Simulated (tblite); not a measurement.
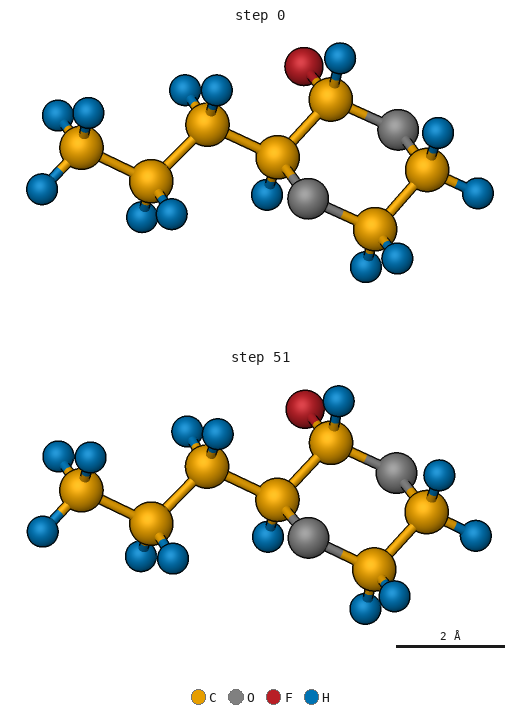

The structure of C₇H₁₃FO₂ before (top) and after (bottom) a relaxation, at one scale.

Style: ball-and-stick. Shown at a tilt.

The calculation used GFN2-xTB geometry optimisation, gas phase in tblite. 

### Describe what moved and what it gained.

Over 51 geometry steps the energy falls by 0.115 eV. An H atom moves most after the best rigid fit: 0.12 Å. Largest moves by element: H 0.12 Å, C 0.05 Å, O 0.05 Å, F 0.03 Å. Some distances before and after: C–O 1.461 → 1.416 Å, C–O 1.429 → 1.395 Å, C–C 1.507 → 1.523 Å, C–H 1.106 → 1.092 Å. Bond angles that change, for instance: C–C–H 109.9° → 107.3°, O–C–H 107.3° → 109.7°, O–C–H 108.8° → 110.9°. The run took 0.35 s on 1 thread of Arm Neoverse V2 (shared host).
